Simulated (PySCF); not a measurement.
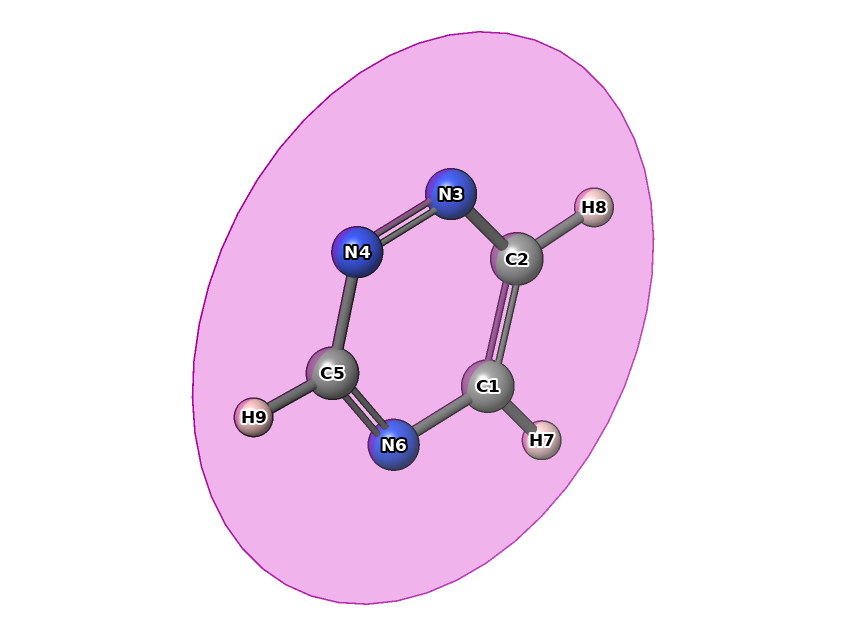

A disc through the centre of mass is drawn in. Distant atoms are faded towards the background colour. The computed structure is the end point of a PBE0-D3(BJ)/def2-SVP optimisation. No frequency run is at hand to confirm it as a minimum.

Q: Is the plane of the disc a mirror plane of the structure?

A: Yes. The reflection leaves C1, C2, N3, N4, C5, N6, H7, H8, H9 in place. The point group is Cs.

Time and hardware: the PBE0-D3(BJ)/def2-SVP geometry optimisation behind this (9 atoms in its input) needed 26 s of wall time on one thread (processor not recorded).
